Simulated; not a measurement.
Run report: CH$_{5}$ClO$_{2}$Sn, molecular dynamics (part 1 of 3)

System: CH$_{5}$ClO$_{2}$Sn.
Method: RKS B3LYP-D4/def2-SVP.

It belongs to a series of runs on one base structure; here: dynamics from the start. Figures and captions count atoms from 1; the log counts them from 0 in places.

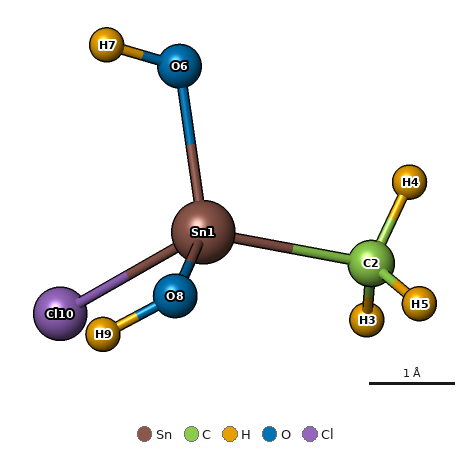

The starting structure (ball-and-stick view, seen at a tilt; atoms are numbered from 1 in the order of the input). Sticks mark near contacts.

## Input
```yaml
crystal:
  periodic: [false, false, false]
  atoms:
    - { symbol: Sn, position_ang: [-0.043142, -0.115126, 0.185267] }
    - { symbol: C, position_ang: [-0.015902, -0.014827, 2.318748] }
    - { symbol: H, position_ang: [-0.727932, -0.750497, 2.714959] }
    - { symbol: H, position_ang: [1.002255, -0.242046, 2.661513] }
    - { symbol: H, position_ang: [-0.307573, 1.000143, 2.620247] }
    - { symbol: O, position_ang: [1.810216, -0.440046, -0.438774] }
    - { symbol: H, position_ang: [1.891385, -0.440832, -1.403243] }
    - { symbol: O, position_ang: [-0.740503, 1.545486, -0.655872] }
    - { symbol: H, position_ang: [-1.36534, 1.349567, -1.369421] }
    - { symbol: Cl, position_ang: [-1.429864, -1.842522, -0.674223] }
basis:
  gaussian: { orbitals: def2-SVP }
hamiltonian:
  xc: b3lyp
  dispersion: d4
md:
  timestep: 0.5
  n_steps: 150
  ensemble: nvt_langevin
  temperature: 200.0
  initial_velocities: maxwell_boltzmann
  seed: 762435
  friction: 0.005
```

Hardware: 2 threads of Arm Neoverse V2, 24 GiB of memory available, shared host.

Launch command:
```bash
dft run input.yaml --threads 2 --pin off --max-ram 3072MiB --backend cpu --events-out ev --progress --plain --runs-dir out
```

## Log
```
Engine: dft, aarch64-unknown-linux-gnu
Functional definition: B3LYP
  parameter a0 = 0.2
  parameter ax = 0.72
  parameter ac = 0.81
  exchange = (1 - a0 - ax)*slater_x + ax*b88_x + a0*exact_x
  correlation = (1 - ac)*vwn_rpa_c + ac*lyp_c
1251 factors; integrals over basis functions are off by at most 3.2e-4 eV
mean field evaluation 1: about -23548.8972 eV, gradient 8.4e1 eV
mean field evaluation 2: about -23511.3889 eV, gradient 1.6e2 eV
mean field evaluation 4: about -23562.7898 eV, gradient 9.5e0 eV
mean field evaluation 8: about -23563.0329 eV, gradient 3.5e-1 eV
mean field evaluation 16: about -23563.0332 eV, gradient 3.0e-5 eV
mean field -23563.03320141 eV, -865.9254985542 hartree, gradient 3.0e-5 eV, S^2 0.000000; 0 other end points of the search recorded, 0 dependent functions left out
the calculation of the forces begins
reference -23563.03346433 eV, -865.9255082165 hartree; 33, 33 occupied and 78, 78 virtual orbitals, 1251 factors
md step     0: t =     0.00 fs  T =   180.0 K  F+E_penalty+E_count = -23563.39817810 eV  E_kin = 0.232668 eV  (27 SCF iters)
these checks for a lower state are left out or cut short: starts, cluster_reference, orbital_swaps, neighbouring_geometries, increment
1251 factors; integrals over basis functions are off by at most 3.5e-4 eV
mean field -23563.02651823 eV, -865.9252529518 hartree, gradient 9.6e-6 eV, S^2 0.000000; 0 other end points of the search recorded, 0 dependent functions left out
the calculation of the forces begins
reference -23563.02678117 eV, -865.9252626146 hartree; 33, 33 occupied and 78, 78 virtual orbitals, 1251 factors
md step     1: t =     0.50 fs  T =   177.8 K  F+E_penalty+E_count = -23563.39134786 eV  E_kin = 0.229856 eV  (33 SCF iters)
[... from here on the SCF iterations and repeated set-up lines of each step are left out, up to the last step ...]
md step     2: t =     1.00 fs  T =   170.0 K  F+E_penalty+E_count = -23563.37278356 eV  E_kin = 0.219715 eV  (33 SCF iters)
md step     3: t =     1.50 fs  T =   155.1 K  F+E_penalty+E_count = -23563.34853178 eV  E_kin = 0.200528 eV  (33 SCF iters)
md step     4: t =     2.00 fs  T =   136.5 K  F+E_penalty+E_count = -23563.32655101 eV  E_kin = 0.176483 eV  (27 SCF iters)
md step     5: t =     2.50 fs  T =   124.6 K  F+E_penalty+E_count = -23563.31291949 eV  E_kin = 0.161072 eV  (26 SCF iters)
md step     6: t =     3.00 fs  T =   126.6 K  F+E_penalty+E_count = -23563.30886981 eV  E_kin = 0.163654 eV  (24 SCF iters)
md step     7: t =     3.50 fs  T =   136.2 K  F+E_penalty+E_count = -23563.31314381 eV  E_kin = 0.176015 eV  (25 SCF iters)
md step     8: t =     4.00 fs  T =   139.2 K  F+E_penalty+E_count = -23563.32216458 eV  E_kin = 0.179889 eV  (33 SCF iters)
md step     9: t =     4.50 fs  T =   150.3 K  F+E_penalty+E_count = -23563.33050006 eV  E_kin = 0.194335 eV  (34 SCF iters)
md step    10: t =     5.00 fs  T =   148.4 K  F+E_penalty+E_count = -23563.33476795 eV  E_kin = 0.191864 eV  (33 SCF iters)
md step    11: t =     5.50 fs  T =   149.2 K  F+E_penalty+E_count = -23563.33405898 eV  E_kin = 0.192844 eV  (33 SCF iters)
md step    12: t =     6.00 fs  T =   146.8 K  F+E_penalty+E_count = -23563.32745281 eV  E_kin = 0.189737 eV  (33 SCF iters)
md step    13: t =     6.50 fs  T =   136.4 K  F+E_penalty+E_count = -23563.31484293 eV  E_kin = 0.176297 eV  (33 SCF iters)
md step    14: t =     7.00 fs  T =   119.7 K  F+E_penalty+E_count = -23563.29790487 eV  E_kin = 0.154670 eV  (33 SCF iters)
md step    15: t =     7.50 fs  T =   103.0 K  F+E_penalty+E_count = -23563.28168877 eV  E_kin = 0.133169 eV  (25 SCF iters)
md step    16: t =     8.00 fs  T =    88.2 K  F+E_penalty+E_count = -23563.27116885 eV  E_kin = 0.114031 eV  (26 SCF iters)
md step    17: t =     8.50 fs  T =    94.6 K  F+E_penalty+E_count = -23563.26896773 eV  E_kin = 0.122258 eV  (26 SCF iters)
md step    18: t =     9.00 fs  T =    93.8 K  F+E_penalty+E_count = -23563.27394965 eV  E_kin = 0.121247 eV  (29 SCF iters)
md step    19: t =     9.50 fs  T =   106.6 K  F+E_penalty+E_count = -23563.28311672 eV  E_kin = 0.137847 eV  (26 SCF iters)
md step    20: t =    10.00 fs  T =   110.9 K  F+E_penalty+E_count = -23563.29190129 eV  E_kin = 0.143322 eV  (26 SCF iters)
md step    21: t =    10.50 fs  T =   112.2 K  F+E_penalty+E_count = -23563.29698368 eV  E_kin = 0.145091 eV  (26 SCF iters)
md step    22: t =    11.00 fs  T =   110.7 K  F+E_penalty+E_count = -23563.29825780 eV  E_kin = 0.143123 eV  (26 SCF iters)
md step    23: t =    11.50 fs  T =   103.9 K  F+E_penalty+E_count = -23563.29528980 eV  E_kin = 0.134293 eV  (25 SCF iters)
md step    24: t =    12.00 fs  T =   102.5 K  F+E_penalty+E_count = -23563.28786042 eV  E_kin = 0.132482 eV  (33 SCF iters)
md step    25: t =    12.50 fs  T =    90.5 K  F+E_penalty+E_count = -23563.27705212 eV  E_kin = 0.116984 eV  (34 SCF iters)
md step    26: t =    13.00 fs  T =    75.2 K  F+E_penalty+E_count = -23563.26599828 eV  E_kin = 0.097186 eV  (25 SCF iters)
md step    27: t =    13.50 fs  T =    71.4 K  F+E_penalty+E_count = -23563.25798969 eV  E_kin = 0.092286 eV  (27 SCF iters)
md step    28: t =    14.00 fs  T =    67.5 K  F+E_penalty+E_count = -23563.25487771 eV  E_kin = 0.087235 eV  (26 SCF iters)
md step    29: t =    14.50 fs  T =    70.5 K  F+E_penalty+E_count = -23563.25781226 eV  E_kin = 0.091124 eV  (26 SCF iters)
md step    30: t =    15.00 fs  T =    77.4 K  F+E_penalty+E_count = -23563.26564843 eV  E_kin = 0.100036 eV  (25 SCF iters)
md step    31: t =    15.50 fs  T =    89.6 K  F+E_penalty+E_count = -23563.27568843 eV  E_kin = 0.115864 eV  (25 SCF iters)
md step    32: t =    16.00 fs  T =    92.2 K  F+E_penalty+E_count = -23563.28454189 eV  E_kin = 0.119141 eV  (25 SCF iters)
md step    33: t =    16.50 fs  T =    97.0 K  F+E_penalty+E_count = -23563.28872940 eV  E_kin = 0.125334 eV  (33 SCF iters)
md step    34: t =    17.00 fs  T =    98.1 K  F+E_penalty+E_count = -23563.28519841 eV  E_kin = 0.126835 eV  (33 SCF iters)
md step    35: t =    17.50 fs  T =    92.1 K  F+E_penalty+E_count = -23563.27398153 eV  E_kin = 0.119009 eV  (34 SCF iters)
md step    36: t =    18.00 fs  T =    84.7 K  F+E_penalty+E_count = -23563.25957702 eV  E_kin = 0.109454 eV  (33 SCF iters)
md step    37: t =    18.50 fs  T =    78.8 K  F+E_penalty+E_count = -23563.24932446 eV  E_kin = 0.101875 eV  (25 SCF iters)
md step    38: t =    19.00 fs  T =    83.2 K  F+E_penalty+E_count = -23563.24889089 eV  E_kin = 0.107483 eV  (25 SCF iters)
md step    39: t =    19.50 fs  T =    93.1 K  F+E_penalty+E_count = -23563.25839042 eV  E_kin = 0.120295 eV  (29 SCF iters)
md step    40: t =    20.00 fs  T =   104.0 K  F+E_penalty+E_count = -23563.27280543 eV  E_kin = 0.134422 eV  (25 SCF iters)
md step    41: t =    20.50 fs  T =   113.3 K  F+E_penalty+E_count = -23563.28653550 eV  E_kin = 0.146424 eV  (33 SCF iters)
md step    42: t =    21.00 fs  T =   118.8 K  F+E_penalty+E_count = -23563.29454870 eV  E_kin = 0.153538 eV  (33 SCF iters)
md step    43: t =    21.50 fs  T =   121.2 K  F+E_penalty+E_count = -23563.29495172 eV  E_kin = 0.156662 eV  (33 SCF iters)
md step    44: t =    22.00 fs  T =   109.8 K  F+E_penalty+E_count = -23563.28909467 eV  E_kin = 0.141876 eV  (33 SCF iters)
md step    45: t =    22.50 fs  T =   105.1 K  F+E_penalty+E_count = -23563.28152269 eV  E_kin = 0.135900 eV  (26 SCF iters)
md step    46: t =    23.00 fs  T =    99.3 K  F+E_penalty+E_count = -23563.27694985 eV  E_kin = 0.128311 eV  (26 SCF iters)
md step    47: t =    23.50 fs  T =    97.6 K  F+E_penalty+E_count = -23563.27717625 eV  E_kin = 0.126149 eV  (26 SCF iters)
md step    48: t =    24.00 fs  T =   107.6 K  F+E_penalty+E_count = -23563.28283424 eV  E_kin = 0.139051 eV  (26 SCF iters)
md step    49: t =    24.50 fs  T =   113.4 K  F+E_penalty+E_count = -23563.29293544 eV  E_kin = 0.146592 eV  (26 SCF iters)
md step    50: t =    25.00 fs  T =   127.7 K  F+E_penalty+E_count = -23563.30578696 eV  E_kin = 0.165062 eV  (25 SCF iters)
md step    51: t =    25.50 fs  T =   139.9 K  F+E_penalty+E_count = -23563.31848235 eV  E_kin = 0.180831 eV  (33 SCF iters)
md step    52: t =    26.00 fs  T =   146.6 K  F+E_penalty+E_count = -23563.32695826 eV  E_kin = 0.189444 eV  (34 SCF iters)
md step    53: t =    26.50 fs  T =   148.2 K  F+E_penalty+E_count = -23563.32966051 eV  E_kin = 0.191531 eV  (34 SCF iters)
md step    54: t =    27.00 fs  T =   159.0 K  F+E_penalty+E_count = -23563.32755675 eV  E_kin = 0.205573 eV  (34 SCF iters)
md step    55: t =    27.50 fs  T =   148.3 K  F+E_penalty+E_count = -23563.32266212 eV  E_kin = 0.191749 eV  (33 SCF iters)
md step    56: t =    28.00 fs  T =   139.8 K  F+E_penalty+E_count = -23563.31981918 eV  E_kin = 0.180680 eV  (25 SCF iters)
md step    57: t =    28.50 fs  T =   147.3 K  F+E_penalty+E_count = -23563.32167146 eV  E_kin = 0.190403 eV  (25 SCF iters)
md step    58: t =    29.00 fs  T =   151.8 K  F+E_penalty+E_count = -23563.32671659 eV  E_kin = 0.196156 eV  (33 SCF iters)
md step    59: t =    29.50 fs  T =   159.3 K  F+E_penalty+E_count = -23563.33210038 eV  E_kin = 0.205946 eV  (28 SCF iters)
md step    60: t =    30.00 fs  T =   169.3 K  F+E_penalty+E_count = -23563.33602708 eV  E_kin = 0.218790 eV  (33 SCF iters)
md step    61: t =    30.50 fs  T =   172.5 K  F+E_penalty+E_count = -23563.33710711 eV  E_kin = 0.223008 eV  (34 SCF iters)
md step    62: t =    31.00 fs  T =   171.8 K  F+E_penalty+E_count = -23563.33393174 eV  E_kin = 0.222063 eV  (34 SCF iters)
md step    63: t =    31.50 fs  T =   167.6 K  F+E_penalty+E_count = -23563.32591213 eV  E_kin = 0.216584 eV  (34 SCF iters)
md step    64: t =    32.00 fs  T =   161.1 K  F+E_penalty+E_count = -23563.31505171 eV  E_kin = 0.208192 eV  (33 SCF iters)
md step    65: t =    32.50 fs  T =   151.4 K  F+E_penalty+E_count = -23563.30404878 eV  E_kin = 0.195764 eV  (33 SCF iters)
md step    66: t =    33.00 fs  T =   139.4 K  F+E_penalty+E_count = -23563.29571533 eV  E_kin = 0.180164 eV  (25 SCF iters)
md step    67: t =    33.50 fs  T =   137.9 K  F+E_penalty+E_count = -23563.29079550 eV  E_kin = 0.178275 eV  (25 SCF iters)
md step    68: t =    34.00 fs  T =   133.4 K  F+E_penalty+E_count = -23563.28916379 eV  E_kin = 0.172424 eV  (33 SCF iters)
md step    69: t =    34.50 fs  T =   129.8 K  F+E_penalty+E_count = -23563.28914711 eV  E_kin = 0.167733 eV  (34 SCF iters)
md step    70: t =    35.00 fs  T =   134.3 K  F+E_penalty+E_count = -23563.28796890 eV  E_kin = 0.173544 eV  (33 SCF iters)
md step    71: t =    35.50 fs  T =   133.2 K  F+E_penalty+E_count = -23563.28537630 eV  E_kin = 0.172126 eV  (33 SCF iters)
md step    72: t =    36.00 fs  T =   130.3 K  F+E_penalty+E_count = -23563.28231471 eV  E_kin = 0.168446 eV  (33 SCF iters)
md step    73: t =    36.50 fs  T =   125.4 K  F+E_penalty+E_count = -23563.27894669 eV  E_kin = 0.162157 eV  (25 SCF iters)
md step    74: t =    37.00 fs  T =   119.8 K  F+E_penalty+E_count = -23563.27605728 eV  E_kin = 0.154889 eV  (25 SCF iters)
md step    75: t =    37.50 fs  T =   118.8 K  F+E_penalty+E_count = -23563.27355235 eV  E_kin = 0.153583 eV  (25 SCF iters)
md step    76: t =    38.00 fs  T =   111.3 K  F+E_penalty+E_count = -23563.27070433 eV  E_kin = 0.143837 eV  (25 SCF iters)
md step    77: t =    38.50 fs  T =   112.7 K  F+E_penalty+E_count = -23563.26829906 eV  E_kin = 0.145648 eV  (25 SCF iters)
md step    78: t =    39.00 fs  T =   110.5 K  F+E_penalty+E_count = -23563.26649938 eV  E_kin = 0.142794 eV  (29 SCF iters)
md step    79: t =    39.50 fs  T =   109.5 K  F+E_penalty+E_count = -23563.26645158 eV  E_kin = 0.141566 eV  (25 SCF iters)
md step    80: t =    40.00 fs  T =   115.1 K  F+E_penalty+E_count = -23563.26955629 eV  E_kin = 0.148759 eV  (25 SCF iters)
md step    81: t =    40.50 fs  T =   115.8 K  F+E_penalty+E_count = -23563.27615073 eV  E_kin = 0.149724 eV  (25 SCF iters)
md step    82: t =    41.00 fs  T =   127.8 K  F+E_penalty+E_count = -23563.28545869 eV  E_kin = 0.165164 eV  (25 SCF iters)
md step    83: t =    41.50 fs  T =   133.2 K  F+E_penalty+E_count = -23563.29477469 eV  E_kin = 0.172184 eV  (25 SCF iters)
md step    84: t =    42.00 fs  T =   145.1 K  F+E_penalty+E_count = -23563.30089354 eV  E_kin = 0.187513 eV  (33 SCF iters)
md step    85: t =    42.50 fs  T =   149.1 K  F+E_penalty+E_count = -23563.30024611 eV  E_kin = 0.192764 eV  (33 SCF iters)
md step    86: t =    43.00 fs  T =   145.5 K  F+E_penalty+E_count = -23563.29199442 eV  E_kin = 0.188037 eV  (34 SCF iters)
md step    87: t =    43.50 fs  T =   132.7 K  F+E_penalty+E_count = -23563.27908138 eV  E_kin = 0.171590 eV  (34 SCF iters)
md step    88: t =    44.00 fs  T =   124.1 K  F+E_penalty+E_count = -23563.26494973 eV  E_kin = 0.160419 eV  (33 SCF iters)
md step    89: t =    44.50 fs  T =   120.3 K  F+E_penalty+E_count = -23563.25413333 eV  E_kin = 0.155459 eV  (25 SCF iters)
md step    90: t =    45.00 fs  T =   125.6 K  F+E_penalty+E_count = -23563.25053313 eV  E_kin = 0.162316 eV  (25 SCF iters)
md step    91: t =    45.50 fs  T =   125.0 K  F+E_penalty+E_count = -23563.25345349 eV  E_kin = 0.161582 eV  (25 SCF iters)
md step    92: t =    46.00 fs  T =   128.3 K  F+E_penalty+E_count = -23563.26107342 eV  E_kin = 0.165822 eV  (25 SCF iters)
md step    93: t =    46.50 fs  T =   135.8 K  F+E_penalty+E_count = -23563.27205025 eV  E_kin = 0.175499 eV  (25 SCF iters)
md step    94: t =    47.00 fs  T =   149.0 K  F+E_penalty+E_count = -23563.28355917 eV  E_kin = 0.192567 eV  (32 SCF iters)
md step    95: t =    47.50 fs  T =   157.7 K  F+E_penalty+E_count = -23563.29073736 eV  E_kin = 0.203863 eV  (33 SCF iters)
md step    96: t =    48.00 fs  T =   160.7 K  F+E_penalty+E_count = -23563.28982391 eV  E_kin = 0.207661 eV  (33 SCF iters)
md step    97: t =    48.50 fs  T =   150.6 K  F+E_penalty+E_count = -23563.28076515 eV  E_kin = 0.194627 eV  (33 SCF iters)
md step    98: t =    49.00 fs  T =   142.5 K  F+E_penalty+E_count = -23563.26752488 eV  E_kin = 0.184173 eV  (29 SCF iters)
md step    99: t =    49.50 fs  T =   133.2 K  F+E_penalty+E_count = -23563.25645387 eV  E_kin = 0.172133 eV  (26 SCF iters)
md step   100: t =    50.00 fs  T =   129.9 K  F+E_penalty+E_count = -23563.25402138 eV  E_kin = 0.167896 eV  (26 SCF iters)
md step   101: t =    50.50 fs  T =   133.7 K  F+E_penalty+E_count = -23563.26229908 eV  E_kin = 0.172879 eV  (26 SCF iters)
md step   102: t =    51.00 fs  T =   151.1 K  F+E_penalty+E_count = -23563.27989502 eV  E_kin = 0.195260 eV  (26 SCF iters)
md step   103: t =    51.50 fs  T =   167.0 K  F+E_penalty+E_count = -23563.30144704 eV  E_kin = 0.215928 eV  (32 SCF iters)
md step   104: t =    52.00 fs  T =   178.9 K  F+E_penalty+E_count = -23563.31800161 eV  E_kin = 0.231205 eV  (33 SCF iters)
md step   105: t =    52.50 fs  T =   183.2 K  F+E_penalty+E_count = -23563.32314109 eV  E_kin = 0.236779 eV  (33 SCF iters)
md step   106: t =    53.00 fs  T =   174.1 K  F+E_penalty+E_count = -23563.31640464 eV  E_kin = 0.225054 eV  (33 SCF iters)
md step   107: t =    53.50 fs  T =   168.0 K  F+E_penalty+E_count = -23563.30249663 eV  E_kin = 0.217185 eV  (33 SCF iters)
md step   108: t =    54.00 fs  T =   158.0 K  F+E_penalty+E_count = -23563.28969312 eV  E_kin = 0.204292 eV  (33 SCF iters)
md step   109: t =    54.50 fs  T =   153.1 K  F+E_penalty+E_count = -23563.28512239 eV  E_kin = 0.197846 eV  (25 SCF iters)
md step   110: t =    55.00 fs  T =   156.5 K  F+E_penalty+E_count = -23563.29226694 eV  E_kin = 0.202350 eV  (25 SCF iters)
md step   111: t =    55.50 fs  T =   169.6 K  F+E_penalty+E_count = -23563.30855298 eV  E_kin = 0.219180 eV  (34 SCF iters)
md step   112: t =    56.00 fs  T =   184.7 K  F+E_penalty+E_count = -23563.32688364 eV  E_kin = 0.238747 eV  (33 SCF iters)
md step   113: t =    56.50 fs  T =   194.1 K  F+E_penalty+E_count = -23563.34009251 eV  E_kin = 0.250897 eV  (33 SCF iters)
md step   114: t =    57.00 fs  T =   204.0 K  F+E_penalty+E_count = -23563.34279783 eV  E_kin = 0.263708 eV  (33 SCF iters)
md step   115: t =    57.50 fs  T =   187.2 K  F+E_penalty+E_count = -23563.33384568 eV  E_kin = 0.241998 eV  (33 SCF iters, 3 dispersion substeps)
md step   116: t =    58.00 fs  T =   173.1 K  F+E_penalty+E_count = -23563.31803343 eV  E_kin = 0.223701 eV  (34 SCF iters, 3 dispersion substeps)
md step   117: t =    58.50 fs  T =   152.6 K  F+E_penalty+E_count = -23563.30161137 eV  E_kin = 0.197238 eV  (25 SCF iters, 3 dispersion substeps)
md step   118: t =    59.00 fs  T =   143.0 K  F+E_penalty+E_count = -23563.29012651 eV  E_kin = 0.184809 eV  (29 SCF iters, 3 dispersion substeps)
md step   119: t =    59.50 fs  T =   148.0 K  F+E_penalty+E_count = -23563.28619016 eV  E_kin = 0.191322 eV  (26 SCF iters, 3 dispersion substeps)
md step   120: t =    60.00 fs  T =   155.0 K  F+E_penalty+E_count = -23563.28879423 eV  E_kin = 0.200367 eV  (25 SCF iters, 3 dispersion substeps)
md step   121: t =    60.50 fs  T =   153.8 K  F+E_penalty+E_count = -23563.29389189 eV  E_kin = 0.198754 eV  (33 SCF iters, 3 dispersion substeps)
md step   122: t =    61.00 fs  T =   163.5 K  F+E_penalty+E_count = -23563.29725992 eV  E_kin = 0.211363 eV  (34 SCF iters, 3 dispersion substeps)
md step   123: t =    61.50 fs  T =   164.8 K  F+E_penalty+E_count = -23563.29670787 eV  E_kin = 0.212964 eV  (33 SCF iters, 3 dispersion substeps)
md step   124: t =    62.00 fs  T =   168.9 K  F+E_penalty+E_count = -23563.29278035 eV  E_kin = 0.218287 eV  (34 SCF iters, 3 dispersion substeps)
md step   125: t =    62.50 fs  T =   167.9 K  F+E_penalty+E_count = -23563.28641318 eV  E_kin = 0.217038 eV  (25 SCF iters, 3 dispersion substeps)
md step   126: t =    63.00 fs  T =   159.6 K  F+E_penalty+E_count = -23563.27864362 eV  E_kin = 0.206261 eV  (25 SCF iters, 3 dispersion substeps)
md step   127: t =    63.50 fs  T =   153.9 K  F+E_penalty+E_count = -23563.27090662 eV  E_kin = 0.198942 eV  (26 SCF iters, 3 dispersion substeps)
md step   128: t =    64.00 fs  T =   146.9 K  F+E_penalty+E_count = -23563.26432271 eV  E_kin = 0.189868 eV  (26 SCF iters, 3 dispersion substeps)
md step   129: t =    64.50 fs  T =   150.9 K  F+E_penalty+E_count = -23563.26026296 eV  E_kin = 0.195073 eV  (26 SCF iters)
md step   130: t =    65.00 fs  T =   147.5 K  F+E_penalty+E_count = -23563.25804751 eV  E_kin = 0.190697 eV  (33 SCF iters)
md step   131: t =    65.50 fs  T =   146.4 K  F+E_penalty+E_count = -23563.25656745 eV  E_kin = 0.189223 eV  (34 SCF iters)
md step   132: t =    66.00 fs  T =   149.5 K  F+E_penalty+E_count = -23563.25465487 eV  E_kin = 0.193240 eV  (34 SCF iters)
md step   133: t =    66.50 fs  T =   147.2 K  F+E_penalty+E_count = -23563.25192883 eV  E_kin = 0.190279 eV  (33 SCF iters)
md step   134: t =    67.00 fs  T =   148.3 K  F+E_penalty+E_count = -23563.24902850 eV  E_kin = 0.191720 eV  (34 SCF iters)
md step   135: t =    67.50 fs  T =   146.3 K  F+E_penalty+E_count = -23563.24745450 eV  E_kin = 0.189059 eV  (26 SCF iters)
md step   136: t =    68.00 fs  T =   142.9 K  F+E_penalty+E_count = -23563.24773326 eV  E_kin = 0.184763 eV  (25 SCF iters)
md step   137: t =    68.50 fs  T =   144.0 K  F+E_penalty+E_count = -23563.24876104 eV  E_kin = 0.186147 eV  (26 SCF iters)
md step   138: t =    69.00 fs  T =   149.1 K  F+E_penalty+E_count = -23563.24997170 eV  E_kin = 0.192690 eV  (30 SCF iters)
md step   139: t =    69.50 fs  T =   141.4 K  F+E_penalty+E_count = -23563.25005585 eV  E_kin = 0.182722 eV  (33 SCF iters)
md step   140: t =    70.00 fs  T =   141.3 K  F+E_penalty+E_count = -23563.24724335 eV  E_kin = 0.182679 eV  (34 SCF iters)
md step   141: t =    70.50 fs  T =   140.2 K  F+E_penalty+E_count = -23563.24152110 eV  E_kin = 0.181200 eV  (34 SCF iters)
md step   142: t =    71.00 fs  T =   138.1 K  F+E_penalty+E_count = -23563.23487640 eV  E_kin = 0.178481 eV  (33 SCF iters)
md step   143: t =    71.50 fs  T =   133.6 K  F+E_penalty+E_count = -23563.23165716 eV  E_kin = 0.172667 eV  (26 SCF iters)
md step   144: t =    72.00 fs  T =   135.9 K  F+E_penalty+E_count = -23563.23478770 eV  E_kin = 0.175600 eV  (26 SCF iters)
md step   145: t =    72.50 fs  T =   138.3 K  F+E_penalty+E_count = -23563.24317884 eV  E_kin = 0.178765 eV  (25 SCF iters)
```

The B3LYP-D4/def2-SVP dynamics run behind this (10 atoms in its input) took 7.4 min of wall time on 2 threads of Arm Neoverse V2. The machine was shared, so the time is rough. The program was a development build.
